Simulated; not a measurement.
**Run report: AlH$_{3}$ClF, molecular dynamics (part 1 of 5)**

System: AlH$_{3}$ClF.
Method: RKS PBE-D4/6-31G*.

It belongs to a series of runs on one base structure; here: dynamics from the highest image of the converged band. Figures and captions count atoms from 1; the log counts them from 0 in places.

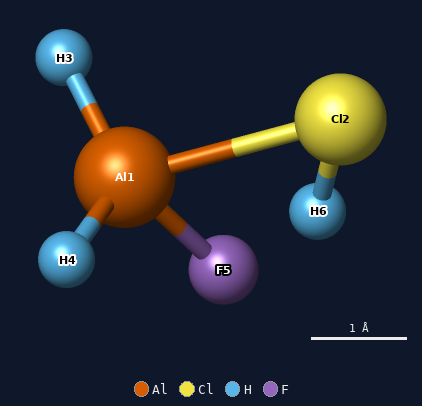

**Figure 1.** The input geometry (ball-and-stick view, seen at a tilt; atoms are numbered from 1 in the order of the input). Sticks mark near contacts.

Input
```yaml
crystal:
  periodic: [false, false, false]
  atoms:
    - { symbol: Al, position_ang: [0.015036, -0.29664, -0.072765] }
    - { symbol: Cl, position_ang: [0.015637, 0.006589, 2.348712] }
    - { symbol: H, position_ang: [1.432328, 0.186282, -0.609828] }
    - { symbol: H, position_ang: [-1.429846, 0.109843, -0.599568] }
    - { symbol: F, position_ang: [0.062663, -1.970156, 0.581135] }
    - { symbol: H, position_ang: [0.049482, -1.332115, 1.763113] }
basis:
  gaussian: { orbitals: "6-31G*" }
hamiltonian:
  xc: pbe
  dispersion: d4
md:
  timestep: 0.5
  n_steps: 200
  ensemble: nve
  temperature: 100.0
  initial_velocities: maxwell_boltzmann
  seed: 5154
```

Machine: 1 thread of Arm Neoverse V1, 24 GiB of memory available, shared host.

Run as:
```bash
dft run input.yaml --threads 1 --pin off --max-ram 2048MiB --backend cpu --events-out ev --progress --plain --runs-dir out
```

The program's output
```
Engine: dft, aarch64-unknown-linux-gnu
Functional definition: PBE
  parameter kappa = 0.804
  parameter beta = 0.06672455060314922
  exchange = pbe_x(kappa = kappa, mu = beta*pi^2/3)
  correlation = pbe_c(beta = beta)
699 factors; their error is unknown
mean field evaluation 1: about -21872.4905 eV, gradient 3.0e1 eV
mean field evaluation 2: about -21868.4244 eV, gradient 6.2e1 eV
mean field evaluation 4: about -21874.1926 eV, gradient 2.1e0 eV
mean field evaluation 8: about -21874.1802 eV, gradient 3.1e-2 eV
mean field -21874.18016673 eV, -803.8612942753 hartree, gradient 4.0e-5 eV, S^2 0.000000; 0 other end points of the search recorded, 0 dependent functions left out
the calculation of the forces begins
reference -21874.18020988 eV, -803.8612958614 hartree; 21, 21 occupied and 38, 38 virtual orbitals, 699 factors
md step     0: t =     0.00 fs  T =   100.0 K  F+E_penalty+E_count = -21874.27347985 eV  E_kin = 0.051704 eV  conserved = -21874.22177585 eV  (23 SCF iters)
these checks for a lower state are left out or cut short: starts, cluster_reference, orbital_swaps, neighbouring_geometries, increment
699 factors; their error is unknown
mean field evaluation 16: about -21874.2047 eV, gradient 5.4e-4 eV
mean field -21874.17923893 eV, -803.8612601796 hartree, gradient 1.2e-5 eV, S^2 0.000000; 0 other end points of the search recorded, 0 dependent functions left out
the calculation of the forces begins
reference -21874.17928209 eV, -803.8612617654 hartree; 21, 21 occupied and 38, 38 virtual orbitals, 699 factors
md step     1: t =     0.50 fs  T =    98.2 K  F+E_penalty+E_count = -21874.27255413 eV  E_kin = 0.050785 eV  conserved = -21874.22176877 eV  (26 SCF iters)
[... from here on the SCF iterations and repeated set-up lines of each step are left out, up to the last step ...]
md step     2: t =     1.00 fs  T =    93.3 K  F+E_penalty+E_count = -21874.26998647 eV  E_kin = 0.048237 eV  conserved = -21874.22174977 eV  (26 SCF iters)
md step     3: t =     1.50 fs  T =    85.8 K  F+E_penalty+E_count = -21874.26607617 eV  E_kin = 0.044355 eV  conserved = -21874.22172126 eV  (27 SCF iters)
md step     4: t =     2.00 fs  T =    76.6 K  F+E_penalty+E_count = -21874.26127365 eV  E_kin = 0.039587 eV  conserved = -21874.22168687 eV  (27 SCF iters)
md step     5: t =     2.50 fs  T =    66.7 K  F+E_penalty+E_count = -21874.25612279 eV  E_kin = 0.034472 eV  conserved = -21874.22165104 eV  (26 SCF iters)
md step     6: t =     3.00 fs  T =    57.2 K  F+E_penalty+E_count = -21874.25119034 eV  E_kin = 0.029572 eV  conserved = -21874.22161814 eV  (27 SCF iters)
md step     7: t =     3.50 fs  T =    49.1 K  F+E_penalty+E_count = -21874.24699324 eV  E_kin = 0.025400 eV  conserved = -21874.22159295 eV  (22 SCF iters)
md step     8: t =     4.00 fs  T =    43.2 K  F+E_penalty+E_count = -21874.24393008 eV  E_kin = 0.022352 eV  conserved = -21874.22157838 eV  (22 SCF iters)
md step     9: t =     4.50 fs  T =    40.0 K  F+E_penalty+E_count = -21874.24223205 eV  E_kin = 0.020656 eV  conserved = -21874.22157605 eV  (21 SCF iters)
md step    10: t =     5.00 fs  T =    39.4 K  F+E_penalty+E_count = -21874.24193691 eV  E_kin = 0.020351 eV  conserved = -21874.22158580 eV  (22 SCF iters)
md step    11: t =     5.50 fs  T =    41.2 K  F+E_penalty+E_count = -21874.24289114 eV  E_kin = 0.021285 eV  conserved = -21874.22160579 eV  (20 SCF iters)
md step    12: t =     6.00 fs  T =    44.8 K  F+E_penalty+E_count = -21874.24477860 eV  E_kin = 0.023146 eV  conserved = -21874.22163288 eV  (20 SCF iters)
md step    13: t =     6.50 fs  T =    49.3 K  F+E_penalty+E_count = -21874.24717005 eV  E_kin = 0.025507 eV  conserved = -21874.22166316 eV  (20 SCF iters)
md step    14: t =     7.00 fs  T =    53.9 K  F+E_penalty+E_count = -21874.24958480 eV  E_kin = 0.027892 eV  conserved = -21874.22169257 eV  (20 SCF iters)
md step    15: t =     7.50 fs  T =    57.7 K  F+E_penalty+E_count = -21874.25155539 eV  E_kin = 0.029838 eV  conserved = -21874.22171739 eV  (21 SCF iters)
md step    16: t =     8.00 fs  T =    59.9 K  F+E_penalty+E_count = -21874.25268701 eV  E_kin = 0.030952 eV  conserved = -21874.22173470 eV  (21 SCF iters)
md step    17: t =     8.50 fs  T =    59.9 K  F+E_penalty+E_count = -21874.25270524 eV  E_kin = 0.030963 eV  conserved = -21874.22174241 eV  (21 SCF iters)
md step    18: t =     9.00 fs  T =    57.5 K  F+E_penalty+E_count = -21874.25148886 eV  E_kin = 0.029749 eV  conserved = -21874.22173960 eV  (21 SCF iters)
md step    19: t =     9.50 fs  T =    52.9 K  F+E_penalty+E_count = -21874.24908456 eV  E_kin = 0.027358 eV  conserved = -21874.22172652 eV  (21 SCF iters)
md step    20: t =    10.00 fs  T =    46.4 K  F+E_penalty+E_count = -21874.24570308 eV  E_kin = 0.023999 eV  conserved = -21874.22170457 eV  (23 SCF iters)
md step    21: t =    10.50 fs  T =    38.7 K  F+E_penalty+E_count = -21874.24169655 eV  E_kin = 0.020020 eV  conserved = -21874.22167625 eV  (20 SCF iters)
md step    22: t =    11.00 fs  T =    30.7 K  F+E_penalty+E_count = -21874.23751800 eV  E_kin = 0.015873 eV  conserved = -21874.22164501 eV  (20 SCF iters)
md step    23: t =    11.50 fs  T =    23.3 K  F+E_penalty+E_count = -21874.23366591 eV  E_kin = 0.012051 eV  conserved = -21874.22161491 eV  (20 SCF iters)
md step    24: t =    12.00 fs  T =    17.5 K  F+E_penalty+E_count = -21874.23061943 eV  E_kin = 0.009029 eV  conserved = -21874.22159014 eV  (21 SCF iters)
md step    25: t =    12.50 fs  T =    13.9 K  F+E_penalty+E_count = -21874.22877205 eV  E_kin = 0.007198 eV  conserved = -21874.22157428 eV  (20 SCF iters)
md step    26: t =    13.00 fs  T =    13.2 K  F+E_penalty+E_count = -21874.22837429 eV  E_kin = 0.006804 eV  conserved = -21874.22156994 eV  (20 SCF iters)
md step    27: t =    13.50 fs  T =    15.3 K  F+E_penalty+E_count = -21874.22949408 eV  E_kin = 0.007916 eV  conserved = -21874.22157800 eV  (20 SCF iters)
md step    28: t =    14.00 fs  T =    20.1 K  F+E_penalty+E_count = -21874.23200374 eV  E_kin = 0.010406 eV  conserved = -21874.22159746 eV  (21 SCF iters)
md step    29: t =    14.50 fs  T =    27.0 K  F+E_penalty+E_count = -21874.23559569 eV  E_kin = 0.013970 eV  conserved = -21874.22162549 eV  (20 SCF iters)
md step    30: t =    15.00 fs  T =    35.1 K  F+E_penalty+E_count = -21874.23982602 eV  E_kin = 0.018168 eV  conserved = -21874.22165847 eV  (21 SCF iters)
md step    31: t =    15.50 fs  T =    43.5 K  F+E_penalty+E_count = -21874.24417575 eV  E_kin = 0.022485 eV  conserved = -21874.22169120 eV  (21 SCF iters)
md step    32: t =    16.00 fs  T =    51.1 K  F+E_penalty+E_count = -21874.24812536 eV  E_kin = 0.026406 eV  conserved = -21874.22171962 eV  (21 SCF iters)
md step    33: t =    16.50 fs  T =    57.0 K  F+E_penalty+E_count = -21874.25122414 eV  E_kin = 0.029484 eV  conserved = -21874.22173979 eV  (21 SCF iters)
md step    34: t =    17.00 fs  T =    60.7 K  F+E_penalty+E_count = -21874.25315065 eV  E_kin = 0.031401 eV  conserved = -21874.22174923 eV  (21 SCF iters)
md step    35: t =    17.50 fs  T =    61.9 K  F+E_penalty+E_count = -21874.25375307 eV  E_kin = 0.032006 eV  conserved = -21874.22174689 eV  (28 SCF iters)
md step    36: t =    18.00 fs  T =    60.6 K  F+E_penalty+E_count = -21874.25306654 eV  E_kin = 0.031333 eV  conserved = -21874.22173325 eV  (20 SCF iters)
md step    37: t =    18.50 fs  T =    57.2 K  F+E_penalty+E_count = -21874.25130539 eV  E_kin = 0.029595 eV  conserved = -21874.22171033 eV  (21 SCF iters)
md step    38: t =    19.00 fs  T =    52.5 K  F+E_penalty+E_count = -21874.24883144 eV  E_kin = 0.027150 eV  conserved = -21874.22168136 eV  (22 SCF iters)
md step    39: t =    19.50 fs  T =    47.3 K  F+E_penalty+E_count = -21874.24610227 eV  E_kin = 0.024452 eV  conserved = -21874.22165051 eV  (21 SCF iters)
md step    40: t =    20.00 fs  T =    42.5 K  F+E_penalty+E_count = -21874.24360558 eV  E_kin = 0.021983 eV  conserved = -21874.22162221 eV  (21 SCF iters)
md step    41: t =    20.50 fs  T =    39.0 K  F+E_penalty+E_count = -21874.24178873 eV  E_kin = 0.020188 eV  conserved = -21874.22160062 eV  (22 SCF iters)
md step    42: t =    21.00 fs  T =    37.5 K  F+E_penalty+E_count = -21874.24099338 eV  E_kin = 0.019405 eV  conserved = -21874.22158886 eV  (24 SCF iters)
md step    43: t =    21.50 fs  T =    38.3 K  F+E_penalty+E_count = -21874.24140563 eV  E_kin = 0.019817 eV  conserved = -21874.22158865 eV  (22 SCF iters)
md step    44: t =    22.00 fs  T =    41.4 K  F+E_penalty+E_count = -21874.24302921 eV  E_kin = 0.021429 eV  conserved = -21874.22159992 eV  (21 SCF iters)
md step    45: t =    22.50 fs  T =    46.5 K  F+E_penalty+E_count = -21874.24568625 eV  E_kin = 0.024065 eV  conserved = -21874.22162091 eV  (21 SCF iters)
md step    46: t =    23.00 fs  T =    53.0 K  F+E_penalty+E_count = -21874.24904447 eV  E_kin = 0.027396 eV  conserved = -21874.22164857 eV  (22 SCF iters)
md step    47: t =    23.50 fs  T =    59.9 K  F+E_penalty+E_count = -21874.25266536 eV  E_kin = 0.030986 eV  conserved = -21874.22167892 eV  (22 SCF iters)
md step    48: t =    24.00 fs  T =    66.4 K  F+E_penalty+E_count = -21874.25606540 eV  E_kin = 0.034357 eV  conserved = -21874.22170814 eV  (22 SCF iters)
md step    49: t =    24.50 fs  T =    71.7 K  F+E_penalty+E_count = -21874.25877951 eV  E_kin = 0.037047 eV  conserved = -21874.22173245 eV  (21 SCF iters)
md step    50: t =    25.00 fs  T =    74.8 K  F+E_penalty+E_count = -21874.26042007 eV  E_kin = 0.038671 eV  conserved = -21874.22174896 eV  (28 SCF iters)
md step    51: t =    25.50 fs  T =    75.4 K  F+E_penalty+E_count = -21874.26072375 eV  E_kin = 0.038968 eV  conserved = -21874.22175572 eV  (27 SCF iters)
md step    52: t =    26.00 fs  T =    73.2 K  F+E_penalty+E_count = -21874.25958290 eV  E_kin = 0.037831 eV  conserved = -21874.22175190 eV  (22 SCF iters)
md step    53: t =    26.50 fs  T =    68.3 K  F+E_penalty+E_count = -21874.25705938 eV  E_kin = 0.035322 eV  conserved = -21874.22173774 eV  (21 SCF iters)
md step    54: t =    27.00 fs  T =    61.2 K  F+E_penalty+E_count = -21874.25338039 eV  E_kin = 0.031666 eV  conserved = -21874.22171461 eV  (22 SCF iters)
md step    55: t =    27.50 fs  T =    52.7 K  F+E_penalty+E_count = -21874.24891630 eV  E_kin = 0.027231 eV  conserved = -21874.22168491 eV  (21 SCF iters)
md step    56: t =    28.00 fs  T =    43.5 K  F+E_penalty+E_count = -21874.24414182 eV  E_kin = 0.022490 eV  conserved = -21874.22165196 eV  (20 SCF iters)
md step    57: t =    28.50 fs  T =    34.7 K  F+E_penalty+E_count = -21874.23958285 eV  E_kin = 0.017963 eV  conserved = -21874.22161967 eV  (20 SCF iters)
md step    58: t =    29.00 fs  T =    27.4 K  F+E_penalty+E_count = -21874.23575366 eV  E_kin = 0.014161 eV  conserved = -21874.22159217 eV  (20 SCF iters)
md step    59: t =    29.50 fs  T =    22.3 K  F+E_penalty+E_count = -21874.23309134 eV  E_kin = 0.011518 eV  conserved = -21874.22157323 eV  (20 SCF iters)
md step    60: t =    30.00 fs  T =    20.0 K  F+E_penalty+E_count = -21874.23189643 eV  E_kin = 0.010331 eV  conserved = -21874.22156564 eV  (20 SCF iters)
md step    61: t =    30.50 fs  T =    20.7 K  F+E_penalty+E_count = -21874.23228905 eV  E_kin = 0.010718 eV  conserved = -21874.22157064 eV  (20 SCF iters)
md step    62: t =    31.00 fs  T =    24.4 K  F+E_penalty+E_count = -21874.23418897 eV  E_kin = 0.012601 eV  conserved = -21874.22158786 eV  (20 SCF iters)
md step    63: t =    31.50 fs  T =    30.4 K  F+E_penalty+E_count = -21874.23732309 eV  E_kin = 0.015708 eV  conserved = -21874.22161501 eV  (21 SCF iters)
md step    64: t =    32.00 fs  T =    37.9 K  F+E_penalty+E_count = -21874.24126114 eV  E_kin = 0.019613 eV  conserved = -21874.22164842 eV  (21 SCF iters)
md step    65: t =    32.50 fs  T =    46.0 K  F+E_penalty+E_count = -21874.24547347 eV  E_kin = 0.023790 eV  conserved = -21874.22168362 eV  (24 SCF iters)
md step    66: t =    33.00 fs  T =    53.5 K  F+E_penalty+E_count = -21874.24940227 eV  E_kin = 0.027686 eV  conserved = -21874.22171586 eV  (20 SCF iters)
md step    67: t =    33.50 fs  T =    59.6 K  F+E_penalty+E_count = -21874.25253602 eV  E_kin = 0.030795 eV  conserved = -21874.22174095 eV  (28 SCF iters)
md step    68: t =    34.00 fs  T =    63.3 K  F+E_penalty+E_count = -21874.25447633 eV  E_kin = 0.032721 eV  conserved = -21874.22175568 eV  (28 SCF iters)
md step    69: t =    34.50 fs  T =    64.3 K  F+E_penalty+E_count = -21874.25498931 eV  E_kin = 0.033231 eV  conserved = -21874.22175816 eV  (28 SCF iters)
md step    70: t =    35.00 fs  T =    62.4 K  F+E_penalty+E_count = -21874.25403548 eV  E_kin = 0.032287 eV  conserved = -21874.22174818 eV  (28 SCF iters)
md step    71: t =    35.50 fs  T =    58.1 K  F+E_penalty+E_count = -21874.25177458 eV  E_kin = 0.030048 eV  conserved = -21874.22172679 eV  (28 SCF iters)
md step    72: t =    36.00 fs  T =    51.9 K  F+E_penalty+E_count = -21874.24854597 eV  E_kin = 0.026849 eV  conserved = -21874.22169681 eV  (21 SCF iters)
md step    73: t =    36.50 fs  T =    44.8 K  F+E_penalty+E_count = -21874.24482513 eV  E_kin = 0.023163 eV  conserved = -21874.22166234 eV  (21 SCF iters)
md step    74: t =    37.00 fs  T =    37.8 K  F+E_penalty+E_count = -21874.24116093 eV  E_kin = 0.019533 eV  conserved = -21874.22162760 eV  (20 SCF iters)
md step    75: t =    37.50 fs  T =    31.9 K  F+E_penalty+E_count = -21874.23810344 eV  E_kin = 0.016506 eV  conserved = -21874.22159732 eV  (20 SCF iters)
md step    76: t =    38.00 fs  T =    28.1 K  F+E_penalty+E_count = -21874.23612917 eV  E_kin = 0.014553 eV  conserved = -21874.22157604 eV  (21 SCF iters)
md step    77: t =    38.50 fs  T =    27.1 K  F+E_penalty+E_count = -21874.23557463 eV  E_kin = 0.014008 eV  conserved = -21874.22156647 eV  (21 SCF iters)
md step    78: t =    39.00 fs  T =    29.1 K  F+E_penalty+E_count = -21874.23659104 eV  E_kin = 0.015021 eV  conserved = -21874.22156986 eV  (20 SCF iters)
md step    79: t =    39.50 fs  T =    33.9 K  F+E_penalty+E_count = -21874.23912448 eV  E_kin = 0.017539 eV  conserved = -21874.22158565 eV  (20 SCF iters)
md step    80: t =    40.00 fs  T =    41.2 K  F+E_penalty+E_count = -21874.24292518 eV  E_kin = 0.021314 eV  conserved = -21874.22161150 eV  (21 SCF iters)
md step    81: t =    40.50 fs  T =    50.2 K  F+E_penalty+E_count = -21874.24758375 eV  E_kin = 0.025940 eV  conserved = -21874.22164387 eV  (20 SCF iters)
md step    82: t =    41.00 fs  T =    59.8 K  F+E_penalty+E_count = -21874.25258714 eV  E_kin = 0.030909 eV  conserved = -21874.22167852 eV  (20 SCF iters)
md step    83: t =    41.50 fs  T =    69.0 K  F+E_penalty+E_count = -21874.25738534 eV  E_kin = 0.035674 eV  conserved = -21874.22171121 eV  (21 SCF iters)
md step    84: t =    42.00 fs  T =    76.8 K  F+E_penalty+E_count = -21874.26145909 eV  E_kin = 0.039721 eV  conserved = -21874.22173815 eV  (27 SCF iters)
md step    85: t =    42.50 fs  T =    82.4 K  F+E_penalty+E_count = -21874.26438051 eV  E_kin = 0.042624 eV  conserved = -21874.22175639 eV  (27 SCF iters)
md step    86: t =    43.00 fs  T =    85.3 K  F+E_penalty+E_count = -21874.26586054 eV  E_kin = 0.044097 eV  conserved = -21874.22176403 eV  (23 SCF iters)
md step    87: t =    43.50 fs  T =    85.1 K  F+E_penalty+E_count = -21874.26577946 eV  E_kin = 0.044019 eV  conserved = -21874.22176034 eV  (28 SCF iters)
md step    88: t =    44.00 fs  T =    82.1 K  F+E_penalty+E_count = -21874.26419866 eV  E_kin = 0.042453 eV  conserved = -21874.22174577 eV  (28 SCF iters)
md step    89: t =    44.50 fs  T =    76.6 K  F+E_penalty+E_count = -21874.26135291 eV  E_kin = 0.039631 eV  conserved = -21874.22172200 eV  (27 SCF iters)
md step    90: t =    45.00 fs  T =    69.5 K  F+E_penalty+E_count = -21874.25762334 eV  E_kin = 0.035932 eV  conserved = -21874.22169179 eV  (28 SCF iters)
md step    91: t =    45.50 fs  T =    61.6 K  F+E_penalty+E_count = -21874.25349279 eV  E_kin = 0.031834 eV  conserved = -21874.22165883 eV  (28 SCF iters)
md step    92: t =    46.00 fs  T =    53.9 K  F+E_penalty+E_count = -21874.24948705 eV  E_kin = 0.027860 eV  conserved = -21874.22162729 eV  (22 SCF iters)
md step    93: t =    46.50 fs  T =    47.4 K  F+E_penalty+E_count = -21874.24610799 eV  E_kin = 0.024507 eV  conserved = -21874.22160136 eV  (21 SCF iters)
md step    94: t =    47.00 fs  T =    42.9 K  F+E_penalty+E_count = -21874.24376688 eV  E_kin = 0.022182 eV  conserved = -21874.22158474 eV  (20 SCF iters)
md step    95: t =    47.50 fs  T =    40.9 K  F+E_penalty+E_count = -21874.24272737 eV  E_kin = 0.021148 eV  conserved = -21874.22157977 eV  (20 SCF iters)
md step    96: t =    48.00 fs  T =    41.5 K  F+E_penalty+E_count = -21874.24306818 eV  E_kin = 0.021481 eV  conserved = -21874.22158720 eV  (21 SCF iters)
md step    97: t =    48.50 fs  T =    44.6 K  F+E_penalty+E_count = -21874.24467173 eV  E_kin = 0.023066 eV  conserved = -21874.22160594 eV  (21 SCF iters)
md step    98: t =    49.00 fs  T =    49.5 K  F+E_penalty+E_count = -21874.24724143 eV  E_kin = 0.025608 eV  conserved = -21874.22163323 eV  (20 SCF iters)
md step    99: t =    49.50 fs  T =    55.5 K  F+E_penalty+E_count = -21874.25034508 eV  E_kin = 0.028680 eV  conserved = -21874.22166515 eV  (20 SCF iters)
md step   100: t =    50.00 fs  T =    61.5 K  F+E_penalty+E_count = -21874.25347717 eV  E_kin = 0.031780 eV  conserved = -21874.22169717 eV  (20 SCF iters)
md step   101: t =    50.50 fs  T =    66.5 K  F+E_penalty+E_count = -21874.25613028 eV  E_kin = 0.034405 eV  conserved = -21874.22172487 eV  (21 SCF iters)
md step   102: t =    51.00 fs  T =    69.9 K  F+E_penalty+E_count = -21874.25786520 eV  E_kin = 0.036121 eV  conserved = -21874.22174455 eV  (20 SCF iters)
md step   103: t =    51.50 fs  T =    70.8 K  F+E_penalty+E_count = -21874.25837011 eV  E_kin = 0.036617 eV  conserved = -21874.22175359 eV  (21 SCF iters)
md step   104: t =    52.00 fs  T =    69.1 K  F+E_penalty+E_count = -21874.25750189 eV  E_kin = 0.035751 eV  conserved = -21874.22175082 eV  (21 SCF iters)
md step   105: t =    52.50 fs  T =    64.9 K  F+E_penalty+E_count = -21874.25530486 eV  E_kin = 0.033568 eV  conserved = -21874.22173664 eV  (20 SCF iters)
md step   106: t =    53.00 fs  T =    58.6 K  F+E_penalty+E_count = -21874.25200477 eV  E_kin = 0.030292 eV  conserved = -21874.22171290 eV  (20 SCF iters)
md step   107: t =    53.50 fs  T =    50.9 K  F+E_penalty+E_count = -21874.24797904 eV  E_kin = 0.026296 eV  conserved = -21874.22168288 eV  (24 SCF iters)
md step   108: t =    54.00 fs  T =    42.7 K  F+E_penalty+E_count = -21874.24370567 eV  E_kin = 0.022055 eV  conserved = -21874.22165059 eV  (20 SCF iters)
md step   109: t =    54.50 fs  T =    35.0 K  F+E_penalty+E_count = -21874.23969809 eV  E_kin = 0.018078 eV  conserved = -21874.22162053 eV  (21 SCF iters)
md step   110: t =    55.00 fs  T =    28.7 K  F+E_penalty+E_count = -21874.23643377 eV  E_kin = 0.014837 eV  conserved = -21874.22159696 eV  (21 SCF iters)
md step   111: t =    55.50 fs  T =    24.6 K  F+E_penalty+E_count = -21874.23428733 eV  E_kin = 0.012704 eV  conserved = -21874.22158314 eV  (21 SCF iters)
md step   112: t =    56.00 fs  T =    23.0 K  F+E_penalty+E_count = -21874.23347918 eV  E_kin = 0.011898 eV  conserved = -21874.22158085 eV  (20 SCF iters)
md step   113: t =    56.50 fs  T =    24.1 K  F+E_penalty+E_count = -21874.23404753 eV  E_kin = 0.012458 eV  conserved = -21874.22159000 eV  (20 SCF iters)
```

The PBE-D4/6-31G* dynamics run behind this (6 atoms in its input) took 4.6 min on one thread of Arm Neoverse V1. The machine was shared with other jobs. The program was a development build.
